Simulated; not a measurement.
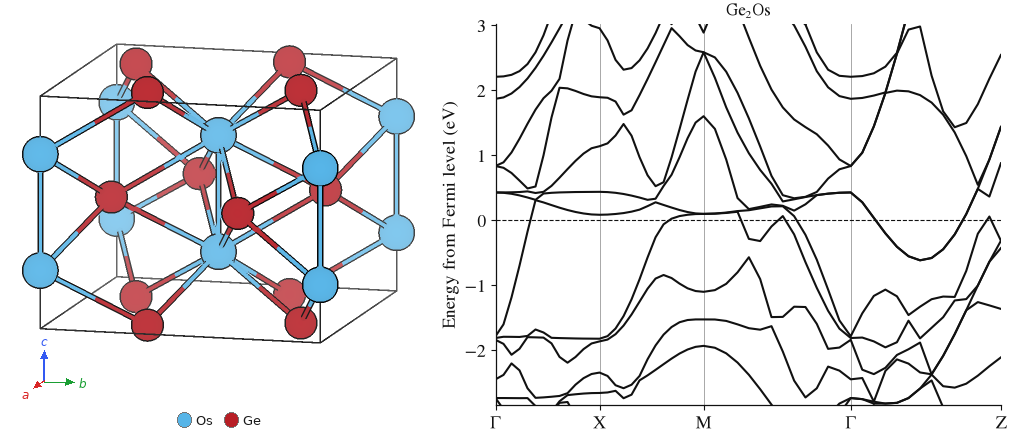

Band structure, beside the structure. Energies are counted from the Fermi level.

Structure: Ge₂Os, space group I4/mcm, 6 atoms in the cell; a = 5.00 Å, b = 5.01 Å, c = 5.01 Å, α = 104.46°, β = 119.98°, γ = 60.02°.

Level of theory: DFT with PBEsol, PAW plane waves, Ueff = 1.12 eV on Os d, no spin polarisation, 9×8×8 k mesh, cold smearing of 0.29 eV.

### Is there a gap at the Fermi level?

A metal: 4 bands cross the Fermi level along this path.

### On which lines of the path do bands cross the Fermi level?

Bands cross the Fermi level on every line of the path.

The structure was built from a prototype or by substitution, so it need not be a known phase. The atoms aren't at rest in this cell (largest force 1.0 eV/Å), so the relaxed material can differ. Spin-orbit coupling is left out, which matters for Os.

Timing: the run behind this (6 atoms in its input) took 2.7 min of wall time on one thread (processor not recorded). The program was a development build.
